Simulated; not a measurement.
# Run report: BH₃Cl₂, geometry relaxation

The run: geometry relaxation of BH₃Cl₂. Method and program: RKS B3LYP-D4/def2-SVP.

The input holds or restrains some coordinates. It belongs to a series of runs on one base structure; here: pulled along the bonds that form and break, towards end B. Figures and captions count atoms from 1; the log counts them from 0 in places.

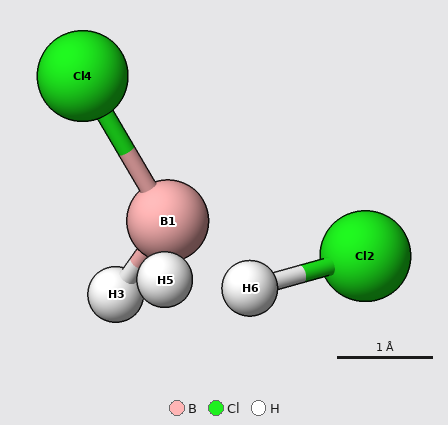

Figure 1. The starting structure (ball-and-stick view, seen at a tilt; atoms are numbered from 1 in the order of the input). Bond lengths as drawn: B–Cl 1.86 Å, B–H 1.19 Å and Cl–H 1.52 Å.

Summary

```json
{"quantity": "outcome", "value": "converged under the restraints of the input"}
{"quantity": "total energy", "value": "−25763.6663 eV"}
{"quantity": "mean-field energy", "value": "−25763.5132 eV"}
{"quantity": "largest force (length of the vector) at the end, held atoms and coordinates included", "value": "1.152 eV/Å"}
{"quantity": "hardware", "value": "1 thread of Arm Neoverse V1, 24 GiB of memory available, shared host"}
{"quantity": "wall time", "value": "16 s"}
{"quantity": "peak memory", "value": "0.12 GiB"}
```

Input
```yaml
crystal:
  periodic: [false, false, false]
  atoms:
    - { symbol: B, position_ang: [0.0, 0.0, 0.0] }
    - { symbol: Cl, position_ang: [0.0, 0.0, 2.21] }
    - { symbol: H, position_ang: [1.0305, 0.0, -0.595] }
    - { symbol: Cl, position_ang: [-1.6108, 0.0, -0.93] }
    - { symbol: H, position_ang: [-0.1908, -1.4011, 0.4698] }
    - { symbol: H, position_ang: [-0.1699, -1.2477, 1.3665] }
basis:
  gaussian: { orbitals: def2-SVP }
hamiltonian:
  xc: b3lyp
  dispersion: d4
relax:
  f_tol: 0.15
  max_steps: 25
  restrain:
    - { distance: [0, 4], at: 1.19, k: 30.0 }
    - { distance: [5, 1], at: 1.37, k: 30.0 }
    - { distance: [0, 1], at: 3.06, k: 30.0 }
    - { distance: [5, 4], at: 1.86, k: 30.0 }
```

Launched with:
```bash
dft run input.yaml --threads 1 --pin off --max-ram 2048MiB --backend cpu --events-out ev --progress --plain --runs-dir out
```

What the program printed
```
The last accepted step is kept in [file] (removed where the run ends without a failure and the disk answers)
Engine: dft, aarch64-unknown-linux-gnu
Functional definition: B3LYP
  parameter a0 = 0.2
  parameter ax = 0.72
  parameter ac = 0.81
  exchange = (1 - a0 - ax)*slater_x + ax*b88_x + a0*exact_x
  correlation = (1 - ac)*vwn_rpa_c + ac*lyp_c
674 factors; integrals over basis functions are off by at most 3.9e-4 eV
mean field evaluation 1: about -25761.1057 eV, gradient 1.1e1 eV
mean field evaluation 2: about -25761.3553 eV, gradient 6.3e0 eV
mean field evaluation 4: about -25761.4763 eV, gradient 6.7e-1 eV
mean field evaluation 8: about -25761.4984 eV, gradient 1.6e-2 eV
mean field -25761.49840010 eV, -946.7176044327 hartree, gradient 3.0e-5 eV, S^2 0.000000; 0 other end points of the search recorded, 0 dependent functions left out
the calculation of the forces begins
reference -25761.49860268 eV, -946.7176118776 hartree; 21, 21 occupied and 44, 44 virtual orbitals, 674 factors
relax step   1: F+E_penalty+E_count = -25761.67973208 eV  Δ(F+E_penalty+E_count) = +0.000e0 eV  max|allowed force component| = 3.321e0 eV/Å  E_restraint = 26.04433839 eV  max|allowed force component, restraints' pulls added| = 3.270e1 eV/Å  Δτ_max = 0.0000 Å  (24 SCF iters, accepted)
  distance B 0 - H 4 = 1.4900 Å
  distance H 5 - Cl 1 = 1.5156 Å
  distance B 0 - Cl 1 = 2.2100 Å
  distance H 5 - H 4 = 0.9100 Å
these checks for a lower state are left out or cut short: starts, cluster_reference, orbital_swaps, neighbouring_geometries, increment
675 factors; integrals over basis functions are off by at most 1.2e-3 eV
mean field evaluation 16: about -25761.9716 eV, gradient 1.1e0 eV
mean field -25761.99935796 eV, -946.7360142948 hartree, gradient 2.5e-5 eV, S^2 0.000000; 0 other end points of the search recorded, 0 dependent functions left out
the calculation of the forces begins
reference -25761.99956413 eV, -946.7360218712 hartree; 21, 21 occupied and 44, 44 virtual orbitals, 675 factors
relax step   2: F+E_penalty+E_count = -25762.17027474 eV  Δ(F+E_penalty+E_count) = -4.905e-1 eV  max|allowed force component| = 4.384e0 eV/Å  E_restraint = 10.54368469 eV  max|allowed force component, restraints' pulls added| = 1.977e1 eV/Å  Δτ_max = 0.1950 Å  (33 SCF iters, accepted)
  distance B 0 - H 4 = 1.3691 Å
  distance H 5 - Cl 1 = 1.4781 Å
  distance B 0 - Cl 1 = 2.5045 Å
  distance H 5 - H 4 = 1.2679 Å
these checks for a lower state are left out or cut short: starts, cluster_reference, orbital_swaps, neighbouring_geometries, increment
674 factors; integrals over basis functions are off by at most 1.3e-3 eV
mean field -25762.79455388 eV, -946.7652372057 hartree, gradient 2.6e-5 eV, S^2 0.000000; 0 other end points of the search recorded, 0 dependent functions left out
the calculation of the forces begins
reference -25762.79476200 eV, -946.7652448542 hartree; 21, 21 occupied and 44, 44 virtual orbitals, 674 factors
relax step   3: F+E_penalty+E_count = -25762.95524188 eV  Δ(F+E_penalty+E_count) = -7.850e-1 eV  max|allowed force component| = 2.908e0 eV/Å  E_restraint = 2.10918189 eV  max|allowed force component, restraints' pulls added| = 8.888e0 eV/Å  Δτ_max = 0.1946 Å  (32 SCF iters, accepted)
  distance B 0 - H 4 = 1.2208 Å
  distance H 5 - Cl 1 = 1.3820 Å
  distance B 0 - Cl 1 = 2.7915 Å
  distance H 5 - H 4 = 1.6003 Å
these checks for a lower state are left out or cut short: starts, cluster_reference, orbital_swaps, neighbouring_geometries, increment
674 factors; integrals over basis functions are off by at most 9.3e-4 eV
mean field evaluation 32: about -25763.3161 eV, gradient 3.0e-1 eV
mean field -25763.33487685 eV, -946.7850937088 hartree, gradient 1.2e-5 eV, S^2 0.000000; 0 other end points of the search recorded, 0 dependent functions left out
the calculation of the forces begins
reference -25763.33508683 eV, -946.7851014252 hartree; 21, 21 occupied and 44, 44 virtual orbitals, 674 factors
relax step   4: F+E_penalty+E_count = -25763.48773286 eV  Δ(F+E_penalty+E_count) = -5.325e-1 eV  max|allowed force component| = 8.042e-1 eV/Å  E_restraint = 0.06376425 eV  max|allowed force component, restraints' pulls added| = 1.190e0 eV/Å  Δτ_max = 0.1945 Å  (27 SCF iters, accepted)
  distance B 0 - H 4 = 1.1878 Å
  distance H 5 - Cl 1 = 1.3259 Å
  distance B 0 - Cl 1 = 3.0313 Å
  distance H 5 - H 4 = 1.8215 Å
these checks for a lower state are left out or cut short: starts, cluster_reference, orbital_swaps, neighbouring_geometries, increment
675 factors; integrals over basis functions are off by at most 9.1e-4 eV
mean field -25763.40677881 eV, -946.7877360571 hartree, gradient 1.1e-5 eV, S^2 0.000000; 0 other end points of the search recorded, 0 dependent functions left out
the calculation of the forces begins
reference -25763.40698795 eV, -946.7877437425 hartree; 21, 21 occupied and 44, 44 virtual orbitals, 675 factors
relax step   5: F+E_penalty+E_count = -25763.56417772 eV  Δ(F+E_penalty+E_count) = -7.644e-2 eV  max|allowed force component| = 7.600e-1 eV/Å  E_restraint = 0.04047365 eV  max|allowed force component, restraints' pulls added| = 7.782e-1 eV/Å  Δτ_max = 0.1394 Å  (28 SCF iters, accepted)
  distance B 0 - H 4 = 1.1909 Å
  distance H 5 - Cl 1 = 1.3304 Å
  distance B 0 - Cl 1 = 3.0405 Å
  distance H 5 - H 4 = 1.8326 Å
these checks for a lower state are left out or cut short: starts, cluster_reference, orbital_swaps, neighbouring_geometries, increment
675 factors; integrals over basis functions are off by at most 9.8e-4 eV
mean field -25763.38726625 eV, -946.7870189837 hartree, gradient 1.2e-5 eV, S^2 0.000000; 0 other end points of the search recorded, 0 dependent functions left out
the calculation of the forces begins
reference -25763.38747356 eV, -946.7870266021 hartree; 21, 21 occupied and 44, 44 virtual orbitals, 675 factors
relax step   6: F+E_penalty+E_count = -25763.54518937 eV  Δ(F+E_penalty+E_count) = +1.899e-2 eV  max|allowed force component| = 1.312e0 eV/Å  E_restraint = 0.05277539 eV  max|allowed force component, restraints' pulls added| = 1.678e0 eV/Å  Δτ_max = 0.1932 Å  (28 SCF iters, rejected (line search))
  distance B 0 - H 4 = 1.2183 Å
  distance H 5 - Cl 1 = 1.3601 Å
  distance B 0 - Cl 1 = 3.0772 Å
  distance H 5 - H 4 = 1.9082 Å
these checks for a lower state are left out or cut short: starts, cluster_reference, orbital_swaps, neighbouring_geometries, increment
674 factors; integrals over basis functions are off by at most 8.8e-4 eV
mean field -25763.48482793 eV, -946.7906043091 hartree, gradient 2.1e-5 eV, S^2 0.000000; 0 other end points of the search recorded, 0 dependent functions left out
the calculation of the forces begins
reference -25763.48503668 eV, -946.7906119805 hartree; 21, 21 occupied and 44, 44 virtual orbitals, 674 factors
relax step   7: F+E_penalty+E_count = -25763.63919524 eV  Δ(F+E_penalty+E_count) = -7.502e-2 eV  max|allowed force component| = 9.381e-1 eV/Å  E_restraint = 0.01484718 eV  max|allowed force component, restraints' pulls added| = 4.905e-1 eV/Å  Δτ_max = 0.0928 Å  (27 SCF iters, accepted)
  distance B 0 - H 4 = 1.1996 Å
  distance H 5 - Cl 1 = 1.3405 Å
  distance B 0 - Cl 1 = 3.0630 Å
  distance H 5 - H 4 = 1.8558 Å
these checks for a lower state are left out or cut short: starts, cluster_reference, orbital_swaps, neighbouring_geometries, increment
674 factors; integrals over basis functions are off by at most 8.5e-4 eV
mean field evaluation 64: about -25763.5130 eV, gradient 2.4e-5 eV
mean field -25763.51300271 eV, -946.7916397133 hartree, gradient 2.4e-5 eV, S^2 0.000000; 0 other end points of the search recorded, 0 dependent functions left out
the calculation of the forces begins
reference -25763.51321159 eV, -946.7916473894 hartree; 21, 21 occupied and 44, 44 virtual orbitals, 674 factors
relax step   8: F+E_penalty+E_count = -25763.66604142 eV  Δ(F+E_penalty+E_count) = -2.685e-2 eV  max|allowed force component| = 9.102e-1 eV/Å  E_restraint = 0.01916847 eV  max|allowed force component, restraints' pulls added| = 1.189e-1 eV/Å  Δτ_max = 0.0742 Å  (28 SCF iters, accepted)
```

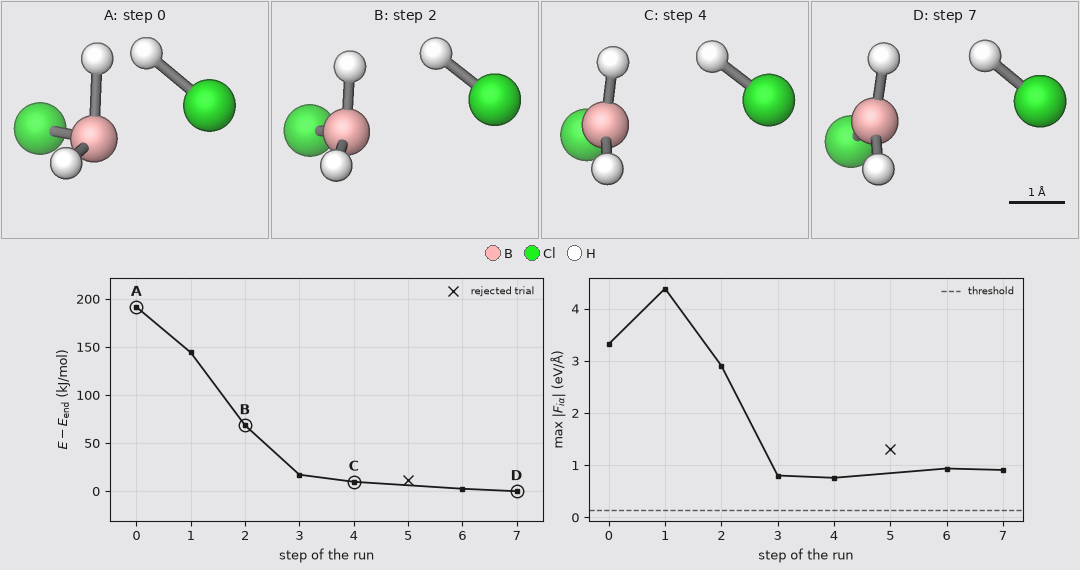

Figure 2. Frames of the restrained relaxation (ball-and-stick view, seen at a tilt) above the curves, on which the letters mark them (the first geometry is step 0 here and step 1 in the log).

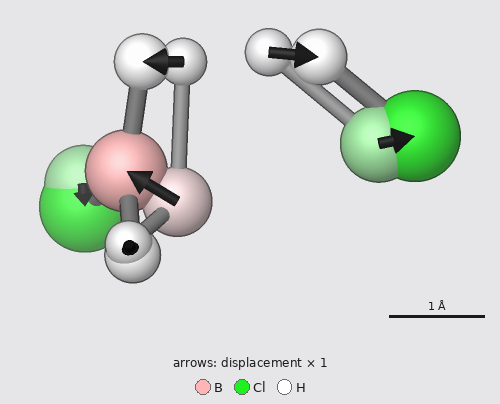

Figure 3. Start (faint) and end (solid) with the displacements as black arrows, at true length (ball-and-stick view, seen at a tilt). The two geometries are laid on each other by the best rigid fit. The energy falls by 191.6 kJ/mol in 7 geometry steps. The largest force component goes from 3.3 to 0.91 eV/Å. The line search rejected the trial step at point 5 (counted from 0) and went back. B1 moves most after the best rigid fit: 0.63 Å. Largest moves by element: B 0.63 Å, H 0.53 Å, Cl 0.39 Å. Among the contacts that change: B1–H5 1.490 → 1.196 Å, Cl2–H6 1.516 → 1.335 Å, B1–Cl4 1.860 → 1.744 Å, B1–H3 1.190 → 1.198 Å. Among the angles that change: Cl4–B1–H5 92.7° → 118.0°, H3–B1–H5 105.6° → 122.7°. (Atoms are counted from 1 in the order of the input.)

```
  distance B 0 - H 4 = 1.1962 Å
  distance H 5 - Cl 1 = 1.3349 Å
  distance B 0 - Cl 1 = 3.0605 Å
  distance H 5 - H 4 = 1.8622 Å
674 factors; integrals over basis functions are off by at most 8.5e-4 eV
mean field -25763.51300271 eV, -946.7916397133 hartree, gradient 2.4e-5 eV, S^2 0.000000; 1 other end points of the search recorded, 0 dependent functions left out
the calculation of the forces begins
reference -25763.51321159 eV, -946.7916473894 hartree; 21, 21 occupied and 44, 44 virtual orbitals, 674 factors
Total energy: -25763.66625030 eV, -946.7972714582 hartree
Atom 0 at    -0.074581    -0.444716    -0.424411 Å, force    -0.005210     0.286562    -0.082853 eV/Å
Atom 1 at    -0.048577     0.013187     2.601564 Å, force    -0.020073    -0.899353    -0.576192 eV/Å
Atom 2 at     0.941337     0.171066    -0.578961 Å, force     0.013529    -0.025732    -0.021251 eV/Å
Atom 3 at    -1.579339     0.246220    -0.971821 Å, force    -0.001166    -0.030067    -0.022214 eV/Å
Atom 4 at    -0.099476    -1.544807     0.044617 Å, force    -0.014209    -0.241565    -0.003265 eV/Å
Atom 5 at    -0.080364    -1.089750     1.850312 Å, force     0.027129     0.910155     0.705775 eV/Å
Dipole moment:     0.055944    -0.225606    -0.061592 e Å
```

Trajectory as extended XYZ (Å, eV, eV/Å), 8 frames, from step=1 to step=8
```
6
Properties=species:S:1:pos:R:3:forces:R:3 step=1 energy=-25761.67973
B     0.0000    0.0000    0.0000   -2.4546  -3.3214   0.4833
Cl    0.0000    0.0000    2.2100    0.1841   2.3497   0.6502
H     1.0305    0.0000   -0.5950    0.3519   0.6464   0.4566
Cl   -1.6108    0.0000   -0.9300    1.3482   0.9706   0.9951
H    -0.1908   -1.4011    0.4698    0.4228  -0.5296  -1.7805
H    -0.1699   -1.2477    1.3665    0.1477  -0.1157  -0.8047
6
Properties=species:S:1:pos:R:3:forces:R:3 step=2 energy=-25762.17028
B    -0.0204   -0.0873   -0.1245   -2.2131  -4.3844   0.0210
Cl   -0.0015    0.0031    2.3783   -0.1671  -0.7285  -0.7179
H     1.0433    0.0068   -0.6008    0.7112   1.1478   0.1301
Cl   -1.6188    0.0112   -0.9360    0.5861   1.2794   0.3135
H    -0.1827   -1.3866    0.2755    0.7720   1.0505  -0.0944
H    -0.1609   -1.1960    1.5288    0.3108   1.6352   0.3477
6
Properties=species:S:1:pos:R:3:forces:R:3 step=3 energy=-25762.95524
B    -0.0475   -0.2064   -0.2759   -0.5825  -2.9080  -0.2956
Cl   -0.0036   -0.0215    2.5091   -0.1962  -1.2259  -0.8193
H     1.0585    0.0336   -0.6041    0.2445   1.2516  -0.0350
Cl   -1.6283    0.0388   -0.9448   -0.3298   1.3706  -0.3565
H    -0.1656   -1.3533    0.1255    0.6239   0.0208   0.5467
H    -0.1546   -1.1400    1.7115    0.2401   1.4908   0.9597
6
Properties=species:S:1:pos:R:3:forces:R:3 step=4 energy=-25763.48773
B    -0.0580   -0.3321   -0.4240    0.2446  -0.8042  -0.0129
Cl   -0.0005   -0.0213    2.5908   -0.1078  -0.6593  -0.3924
H     1.0599    0.1139   -0.6063   -0.7182   0.4752  -0.1439
Cl   -1.6481    0.1206   -0.9667    0.1416   0.7468  -0.2635
H    -0.1362   -1.4118    0.0649    0.3193  -0.4988   0.2943
H    -0.1580   -1.1181    1.8625    0.1206   0.7404   0.5184
6
Properties=species:S:1:pos:R:3:forces:R:3 step=5 energy=-25763.56418
B    -0.0365   -0.3892   -0.4328   -0.0151  -0.4553   0.1703
Cl   -0.0728    0.0108    2.5811   -0.0368  -0.7520  -0.5006
H     1.0477    0.1112   -0.6045   -0.4480   0.3834  -0.1950
Cl   -1.6354    0.1701   -0.8370    0.1818   0.5217  -0.2711
H    -0.0879   -1.4906    0.0172    0.2505  -0.4579   0.1624
H    -0.1560   -1.0611    1.7974    0.0677   0.7600   0.6339
6
Properties=species:S:1:pos:R:3:forces:R:3 step=6 energy=-25763.54519 accepted=F
B    -0.0268   -0.4620   -0.3780   -0.4061  -0.2446  -0.6390
Cl   -0.1338    0.0269    2.6582    0.0283  -1.1045  -1.1676
H     1.0002    0.1120   -0.6168   -0.1602   0.1881   0.1348
Cl   -1.6072    0.2360   -0.7431    0.5469  -0.0837   0.0925
H    -0.0194   -1.6432   -0.0795   -0.0263   0.3060   0.2678
H    -0.1540   -0.9185    1.6806    0.0174   0.9387   1.3116
6
Properties=species:S:1:pos:R:3:forces:R:3 step=7 energy=-25763.63919
B    -0.0608   -0.4204   -0.4086    0.0388  -0.2336  -0.2176
Cl   -0.0879    0.0104    2.6238    0.0209  -0.9381  -0.7188
H     0.9860    0.1310   -0.6075   -0.1540   0.1994   0.0149
Cl   -1.5991    0.2226   -0.9043    0.0348   0.2182  -0.0579
H    -0.0910   -1.5426    0.0144    0.0624  -0.1608   0.1654
H    -0.0883   -1.0498    1.8035   -0.0030   0.9150   0.8140
6
Properties=species:S:1:pos:R:3:forces:R:3 step=8 energy=-25763.66604
B    -0.0746   -0.4447   -0.4244   -0.0052   0.2866  -0.0829
Cl   -0.0486    0.0132    2.6016   -0.0201  -0.8994  -0.5762
H     0.9413    0.1711   -0.5790    0.0135  -0.0257  -0.0213
Cl   -1.5793    0.2462   -0.9718   -0.0012  -0.0301  -0.0222
H    -0.0995   -1.5448    0.0446   -0.0142  -0.2416  -0.0033
H    -0.0804   -1.0897    1.8503    0.0271   0.9102   0.7058
```
